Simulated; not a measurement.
**Single-point calculation of CH6ClSi2 (charge −1)**

The run: single-point calculation of CH6ClSi2, charge −1. Method and program: CAM-B3LYP/def2-SVP, RKS.

The geometry was optimised with PBE0/def2-SVP.

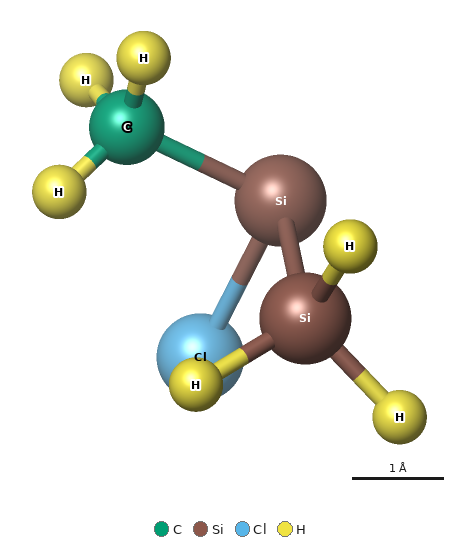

*The structure as given in the input (ball-and-stick view, seen at a tilt).*

### The input
```yaml
crystal:
  periodic: [false, false, false]
  atoms:
    - {symbol: C, position_ang: [-0.755352, 1.292606, -0.701247]}
    - {symbol: Si, position_ang: [-0.324340, -0.544757, -1.221449]}
    - {symbol: Si, position_ang: [1.127482, -0.976171, 0.640577]}
    - {symbol: Cl, position_ang: [-2.081576, -1.518882, -0.211064]}
    - {symbol: H, position_ang: [0.114189, 1.946532, -0.900809]}
    - {symbol: H, position_ang: [-1.045432, 1.411385, 0.356673]}
    - {symbol: H, position_ang: [-1.589011, 1.663586, -1.323690]}
    - {symbol: H, position_ang: [1.428682, -2.445324, 0.844421]}
    - {symbol: H, position_ang: [0.692662, -0.510608, 2.019087]}
    - {symbol: H, position_ang: [2.515796, -0.369567, 0.500200]}
basis:
  gaussian: {orbitals: def2-SVP}
total_charge: -1
hamiltonian: {xc: {name: CAM-B3LYP}}
```

Run as:
```bash
dft run input.yaml --threads 1 --pin off --max-ram 3480MiB --events-out events.jsonl --progress --plain --runs-dir runs
```

### The program's output
```
Functional definition: CAM-B3LYP
  name "CAM-B3LYP"
  parameter alpha = 0.19
  parameter beta = 0.46
  parameter omega = 0.33/bohr
  parameter ac = 0.81
  exchange = (1 - alpha - beta)*b88_x + beta*b88_x_sr(omega) + alpha*exact_x + beta*exact_x_lr(omega)
  correlation = (1 - ac)*vwn5_c + ac*lyp_c
951 factors; integrals over basis functions are off by at most 1.2e-3 eV
375 factors; integrals over basis functions are off by at most 8.8e-6 eV
mean field evaluation 1: about -29402.9168 eV, gradient 2.5e1 eV
mean field evaluation 2: about -29403.2509 eV, gradient 2.2e1 eV
mean field evaluation 4: about -29404.5419 eV, gradient 7.0e-1 eV
mean field evaluation 8: about -29404.5961 eV, gradient 5.1e-2 eV
mean field evaluation 16: about -29404.5962 eV, gradient 1.9e-5 eV
mean field -29404.59615545 eV, -1080.5989775617 hartree, gradient 1.9e-5 eV, S^2 0.000000; 0 other end points of the search recorded, 0 dependent functions left out
reference -29404.59628738 eV, -1080.5989824101 hartree; 29, 29 occupied and 69, 69 virtual orbitals, 951 factors
Total energy: -29404.59628738 eV, -1080.5989824101 hartree
```

### Key numbers

| quantity | value |
| --- | --- |
| outcome | converged |
| total energy | −1080.598982 hartree |
| basis functions | 98 |
| SCF solution under orbital rotations | stable |
| hardware | 1 thread of AMD EPYC (Zen 5), 32 GiB of memory available, shared host |
| wall time | 1.3 s |
| peak memory | 0.24 GiB |
